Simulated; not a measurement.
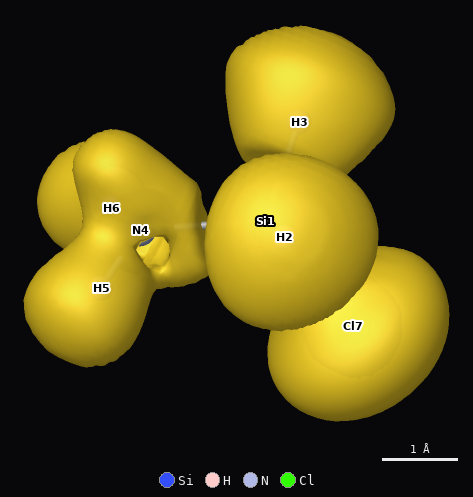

Figure 1: ClH4NSi. Isosurface of the ELF at 0.75 (yellow), seen across its widest extent. Only the valence region is drawn (cores and ρ < 0.01 e/Å³ removed).

The calculation used an electronic-structure code, RKS B3LYP-D4/def2-SVP.

```xyz
7

Si    0.1522    0.0733    0.1419
H    -0.1124   -0.0939    1.5924
H     1.5976    0.1829   -0.1745
N    -0.6179    1.5145   -0.3878
H    -1.5861    1.6963   -0.1389
H    -0.4017    1.8951   -1.3048
Cl   -0.5240   -1.6854   -0.7828
```

Q: Where are the electrons localised?

A: The surface consists of two regions around hydrogen nuclei, one region on Cl in which the atom's valence shell and bonds are merged and one joined region spread over several atoms (H, N), in which their bonds and any lone pairs are merged.

Values along some short contacts:
Si–N (1.72 Å): the ELF peaks at about 0.90 between the atoms, as expected for a shared but strongly polarised pair. Si–Cl (2.10 Å): the ELF peaks at about 0.90 between the atoms; a shared but strongly polarised pair.

Time and hardware: the B3LYP-D4/def2-SVP relaxation behind this (7 atoms in its input) needed 31 s of wall time on one thread of Arm Neoverse V2, with a peak memory of 0.14 GiB. The host was shared, so the time is rough. The program was a development build.
